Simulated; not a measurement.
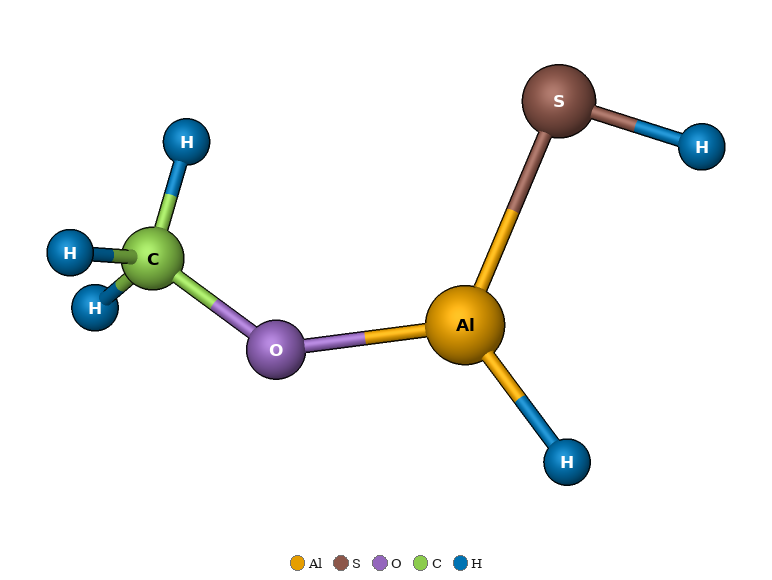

Harmonic vibrations computed with RKS PBE0-D4/def2-TZVP at a stationary point of the same level.

> How many imaginary frequencies does it have?

A minimum: no imaginary frequency, and the lowest mode lies at 72 cm⁻¹.

> How many vibrational modes are there, and where do they lie?

21 modes: 72, 84, 139, 241, 253, 469, 471, 617, 661, 755, 1179, 1190, 1231, 1486, 1492, 1502, 1982, 2711, 3006, 3072, 3086 cm⁻¹.

Cost: the PBE0-D4/def2-TZVP vibrational analysis behind this (9 atoms in its input) needed 67 s (wall time) on 4 threads of Arm Neoverse V2. The host was shared, and the program was a development build.
